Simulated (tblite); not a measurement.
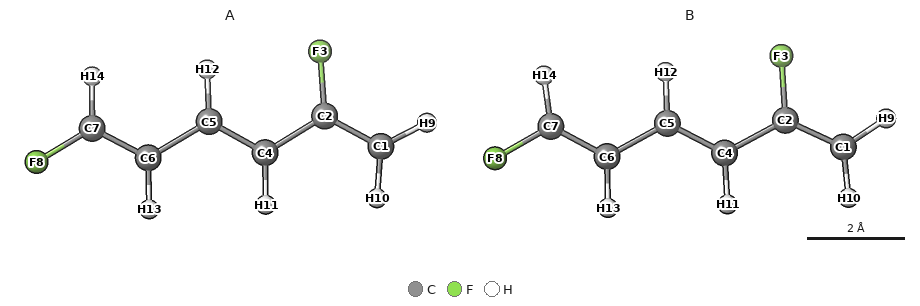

Two geometries of C6H6F2, drawn at one scale. One is the start of a relaxation, the other its converged end. Style: ball-and-stick. Shown face on.

These are results of GFN2-xTB geometry optimisation, gas phase in tblite 0.8.0, not measurements. 

Question: Which geometry has the lower energy?

Answer: Structure B is the relaxed one. H10 moves most after the best rigid fit: 0.24 Å. Largest moves by element: H 0.24 Å, F 0.10 Å, C 0.09 Å. Among the contacts that change: C5–C6 1.478 → 1.435 Å, C1–H10 1.091 → 1.073 Å, C2–C4 1.458 → 1.441 Å, C7–F8 1.354 → 1.339 Å. Among the angles between lasting bonds that change: F8–C7–H14 121.3° → 112.2°, C6–C7–H14 117.9° → 126.1°, C1–C2–C4 119.6° → 126.5°. The energy falls by 6.12 kcal/mol in 41 geometry steps. Cost: 0.34 s on 1 thread of Arm Neoverse N1, with other jobs on the host.
